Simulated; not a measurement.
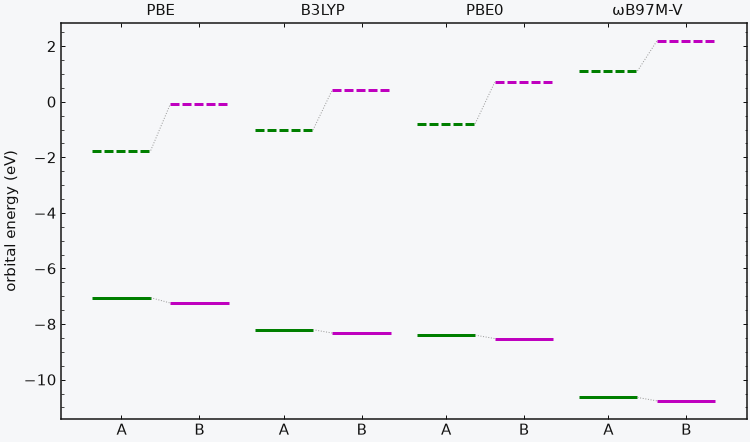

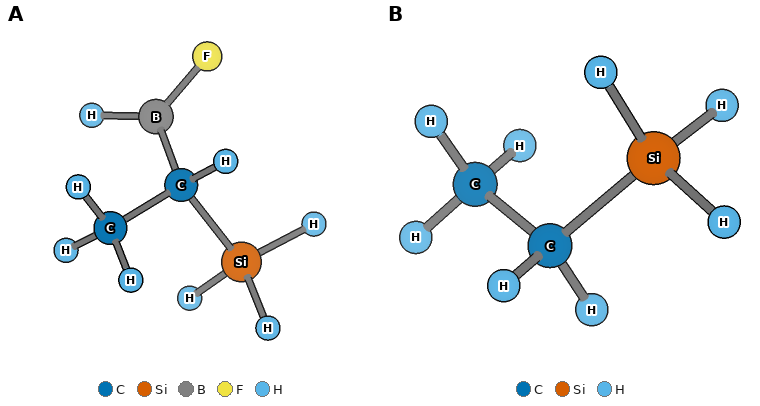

One change: A, C₂H₈BFSi (SMILES C[C@@H]([SiH3])BF), becomes B, C₂H₈Si (SMILES CC[SiH3]). BHF (bound through B) on C is replaced by H. HOMO (solid) and LUMO (dashed) computed in def2-TZVPP at PBE0-D4/def2-TZVP geometries, both minima by their frequencies, gas phase. Empty levels above zero depend strongly on the basis.

What does the change do to HOMO and LUMO?

PBE: the HOMO falls by 0.19 eV, the LUMO rises by 1.66 eV, and the separation goes from 5.30 to 7.15 eV. B3LYP: the HOMO falls by 0.12 eV, the LUMO rises by 1.46 eV, and the separation goes from 7.19 to 8.76 eV. PBE0: the HOMO falls by 0.12 eV, the LUMO rises by 1.49 eV, and the separation goes from 7.61 to 9.22 eV. ωB97M-V: the HOMO falls by 0.12 eV, the LUMO rises by 1.08 eV, and the separation goes from 11.75 to 12.96 eV.

Do the functionals agree on the effect?

They agree on the direction for both levels; the HOMO shift lies between −0.19 and −0.12 eV and the LUMO shift between 1.08 and 1.66 eV, while the separations themselves differ by up to 6.5 eV between functionals.

Caveats: one conformer of each flexible molecule.
